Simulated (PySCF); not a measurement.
# Geometry relaxation of CH₆GeO

System: CH₆GeO, SMILES C[O][GeH3].
Method: PBE0-D3(BJ)/def2-SVP geometry optimisation, gas phase (PySCF 2.14.0).

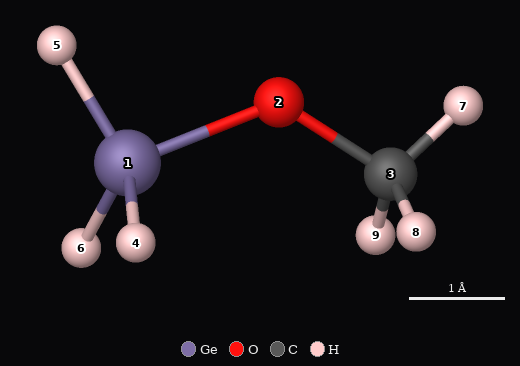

*The input geometry (ball-and-stick view, seen at a tilt; atoms are numbered from 1 in the order of the input). Sticks mark near contacts.*

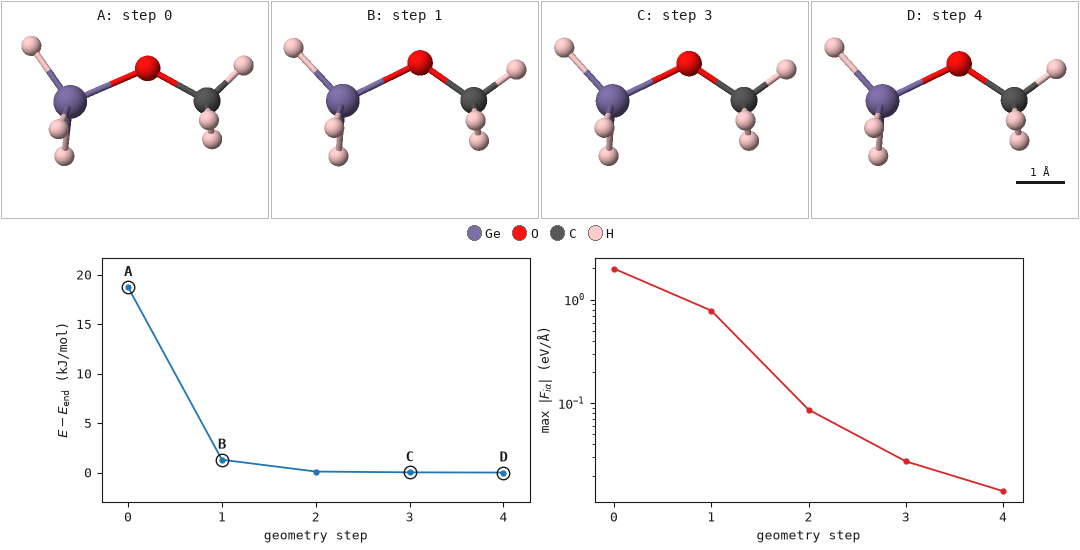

*Frames of the relaxation (ball-and-stick view, seen at a tilt) above the curves, on which the letters mark them (steps are counted from 0).*

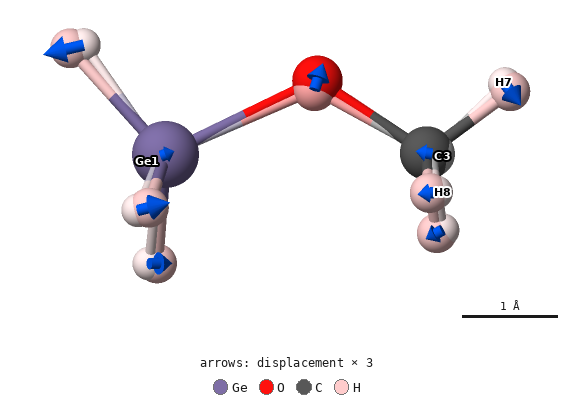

*Start (faint) and end (solid) with the displacements as blue arrows, magnified 3 times (ball-and-stick view, seen at a tilt). The two geometries are laid on each other by the best rigid fit.*

The atom that moves furthest after the best rigid fit is H5 (0.15 Å). Largest moves by element: H 0.15 Å, O 0.10 Å, C 0.06 Å, Ge 0.05 Å. Among the contacts that change: Ge1–H5 1.454 → 1.532 Å, Ge1–H6 1.498 → 1.544 Å, C3–H9 1.066 → 1.108 Å, C3–H7 1.073 → 1.102 Å. Among the angles that change: Ge1–O2–C3 126.8° → 119.3°, O2–Ge1–H5 100.5° → 104.9°, H7–C3–H8 111.1° → 107.5°. The energy falls by 18.7 kJ/mol in 4 geometry steps. The largest force component goes from 2 to 0.014 eV/Å. (Atoms are counted from 1 in the order of the input.)

The input that produced these results follows, with the program's output.

### The input
```
{"job": {"xc": "PBE0", "basis": "def2-SVP", "d3": "d3bj", "grid": 2, "kind": "geom", "shake": 0.01}, "charge": 0, "multiplicity": 1}
Ge     1.404832     0.121123     0.210404
O     -0.211444    -0.505546     0.537467
C     -1.409850    -0.189628    -0.167510
H      1.410143     1.647127     0.350465
H      2.167686    -0.556871     1.245785
H      1.801794    -0.204312    -1.196941
H     -2.184901    -0.766803     0.298912
H     -1.615556     0.881974    -0.090346
H     -1.318454    -0.450211    -1.196787
```

The first line tells a small driver script what to run in PySCF; the rest is the geometry in Å.

Launched with:
```bash
OMP_NUM_THREADS=1 python <driver script> task.json out
```

### Output
```
step   0  E = -2193.18355391  max force = 0.038606
step   1  E = -2193.19019904  max force = 0.015204
step   2  E = -2193.19065407  max force = 0.001686
step   3  E = -2193.19068508  max force = 0.000535
step   4  E = -2193.19069297  max force = 0.000275
optimisation converged
```

### Trajectory as extended XYZ (Å, eV, eV/Å), 5 frames, from step=0 to step=4
```
9
Properties=species:S:1:pos:R:3:forces:R:3 step=0 energy=-59679.56430
Ge    1.4048    0.1211    0.2104   -1.0979   0.8767  -0.4827
O    -0.2114   -0.5056    0.5375   -0.9680  -0.1740  -0.1096
C    -1.4099   -0.1896   -0.1675    1.9852   0.4181   1.3696
H     1.4101    1.6471    0.3505    0.0350   0.2477   0.0977
H     2.1677   -0.5569    1.2458    1.0532  -0.6850   1.0626
H     1.8018   -0.2043   -1.1969    0.3132  -0.2806  -0.7840
H    -2.1849   -0.7668    0.2989   -0.8851  -0.3677   0.2676
H    -1.6156    0.8820   -0.0903   -0.3531   0.3271  -0.0091
H    -1.3184   -0.4502   -1.1968   -0.0824  -0.3625  -1.4121
9
Properties=species:S:1:pos:R:3:forces:R:3 step=1 energy=-59679.74512
Ge    1.3387    0.0442    0.2930   -0.0915  -0.0676  -0.0374
O    -0.3204   -0.5844    0.5964    0.7818   0.1450   0.0495
C    -1.3428   -0.1169   -0.2162   -0.5995  -0.0942  -0.0684
H     1.3407    1.5891    0.4572   -0.0391  -0.1693  -0.0126
H     2.2397   -0.6354    1.3390   -0.1033   0.0293  -0.0582
H     1.7741   -0.3258   -1.1564   -0.1051   0.0445   0.2141
H    -2.2799   -0.6050    0.1110    0.0362   0.1026  -0.0867
H    -1.5024    0.9783   -0.1463    0.0589  -0.0003   0.0167
H    -1.2059   -0.3678   -1.2870    0.0615   0.0101  -0.0169
9
Properties=species:S:1:pos:R:3:forces:R:3 step=2 energy=-59679.75750
Ge    1.3441    0.0470    0.2905   -0.0574  -0.0572   0.0218
O    -0.3012   -0.5792    0.5933    0.0543   0.0384  -0.0381
C    -1.3460   -0.1214   -0.2141   -0.0867   0.0120  -0.0349
H     1.3326    1.5805    0.4548    0.0031   0.0237   0.0046
H     2.2330   -0.6344    1.3367   -0.0148  -0.0003  -0.0001
H     1.7636   -0.3235   -1.1480    0.0034   0.0009  -0.0037
H    -2.2868   -0.6004    0.1062    0.0639  -0.0081   0.0296
H    -1.4955    0.9750   -0.1431    0.0148  -0.0077   0.0067
H    -1.2020   -0.3674   -1.2857    0.0194  -0.0016   0.0142
9
Properties=species:S:1:pos:R:3:forces:R:3 step=3 energy=-59679.75835
Ge    1.3450    0.0478    0.2891   -0.0108  -0.0148   0.0191
O    -0.2988   -0.5748    0.5874    0.0092   0.0164  -0.0200
C    -1.3482   -0.1202   -0.2162   -0.0275  -0.0060  -0.0021
H     1.3374    1.5820    0.4562    0.0061   0.0099   0.0000
H     2.2244   -0.6383    1.3389    0.0044  -0.0019   0.0052
H     1.7687   -0.3226   -1.1476    0.0091   0.0012  -0.0137
H    -2.2806   -0.6055    0.1142    0.0033  -0.0022   0.0031
H    -1.5000    0.9755   -0.1438    0.0041  -0.0045   0.0004
H    -1.2061   -0.3677   -1.2875    0.0022   0.0020   0.0080
9
Properties=species:S:1:pos:R:3:forces:R:3 step=4 energy=-59679.75856
Ge    1.3470    0.0483    0.2888   -0.0026   0.0008   0.0055
O    -0.2978   -0.5716    0.5825   -0.0043   0.0080  -0.0134
C    -1.3518   -0.1203   -0.2174    0.0142  -0.0067   0.0120
H     1.3444    1.5832    0.4576    0.0024  -0.0023  -0.0009
H     2.2214   -0.6407    1.3413    0.0023  -0.0010   0.0013
H     1.7767   -0.3205   -1.1474    0.0028   0.0019  -0.0018
H    -2.2803   -0.6089    0.1183   -0.0088  -0.0012  -0.0020
H    -1.5055    0.9748   -0.1445   -0.0024  -0.0003  -0.0010
H    -1.2122   -0.3680   -1.2885   -0.0038   0.0007   0.0003
```

### Results in brief

```csv
quantity,value
outcome,converged
total energy,−2193.190693 hartree
dipole moment,1.21 D
point group,Cs
hardware,"1 CPU thread, shared host"
wall time,29 s
peak memory,0.45 GiB
```

Hardware used: one thread of Arm Neoverse N1. The machine was shared with other jobs.
